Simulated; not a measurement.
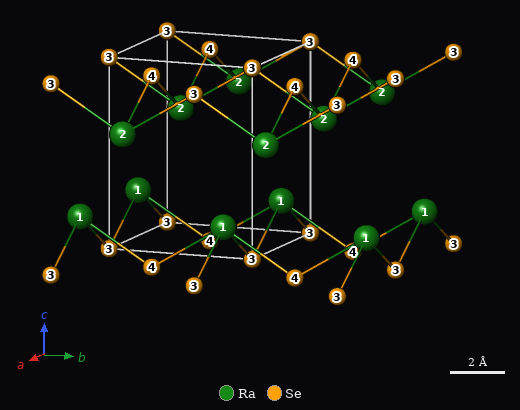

Solid RaSe (built on the PbO type) (coarse preliminary run), before the relaxation. The picture is a ball-and-stick view of the cell of the calculation, repeated 2 × 2 × 1 with one cell outlined, seen slightly off an axis.

Computed with DFT PBE, scalar-relativistic, plane waves, PAW.

The input:
```yaml
crystal:
  lattice:
    - [5.767564539, 0.0, 0.0]
    - [0.0, 5.767564539, 0.0]
    - [0.0, 0.0, 7.2676114039]
  atoms:
    - { symbol: Ra, position: [0.5, 0.0, 0.2368] }
    - { symbol: Ra, position: [0.0, 0.5, 0.7632] }
    - { symbol: Se, position: [0.0, 0.0, 0.0] }
    - { symbol: Se, position: [0.5, 0.5, 0.0] }
basis:
  ecutwfc: 600
  ecutrho_ratio: 5
kpoints:
  mp_grid: { grid: [4, 4, 4] }
hamiltonian:
  xc: pbe
scf:
  occupations: { method: gaussian, width: 0.05 }
output:
  forces: true
  stress: true
  eigenvalues: true
relax:
  f_tol: 0.04
  max_steps: 40
  cell: { stress_tol: 0.4, fix: [volume] }
```

Where does the relaxation end?

The energy falls by 251 meV per atom in 5 accepted moves (6 points after the start). Largest force component: 1.5 eV/Å at the start, 0.032 eV/Å at the end. The pressure goes from −2.00 to −0.67 GPa. At 1 point the geometry stayed and the basis and grid were re-selected for the new cell (energy shift of less than 0.05 meV per atom at most each time). The largest moves relative to the cell, 0.47 Å, are those of Ra1 and Ra2. Ra1 goes along −c. Se stays in place. The drawn cell changes at constant volume: a = b 5.768 → 6.285 Å (+9.0 %), c 7.268 → 6.120 Å (−15.8 %). Near-neighbour distances that change, for instance: Ra1–Se3 3.358 → 3.291 Å. Bond angles that change, for instance: Se3–Ra1–Se3 118.3° → 145.4°, Ra1–Se3–Ra1 118.3° → 145.4°, Se3–Ra1–Se4 74.8° → 84.9°. The space group stays P4/nmm (No. 129). The run took roughly 5 core-minutes on a shared host.

Step by step:

```csv
step,"E − E(0), meV/atom","largest force component, eV/Å","pressure, GPa",note
0,0.00,1.5046,-2.00,
1,-130.42,0.8421,-0.77,
2,-197.30,0.1602,0.48,
3,-228.36,0.0133,0.38,
4,-248.24,0.0188,-0.20,
5,-251.40,0.0319,-0.67,
6,-251.42,0.0320,-0.67,"same geometry, new basis"
```

Final geometry:

```
Ra Se
1.0
     6.28517    0.00000    0.00000
     0.00000    6.28517    0.00000
     0.00000    0.00000    6.11987
Ra Se
2 2
Direct
  0.50000 0.00000 0.15987
  0.00000 0.50000 0.84013
  0.00000 0.00000 0.00000
  0.50000 0.50000 0.00000
```

The end point in the same view:

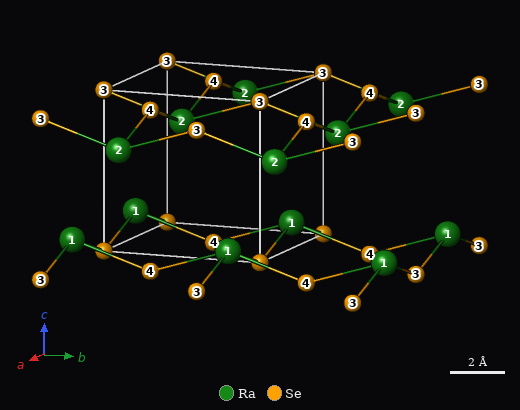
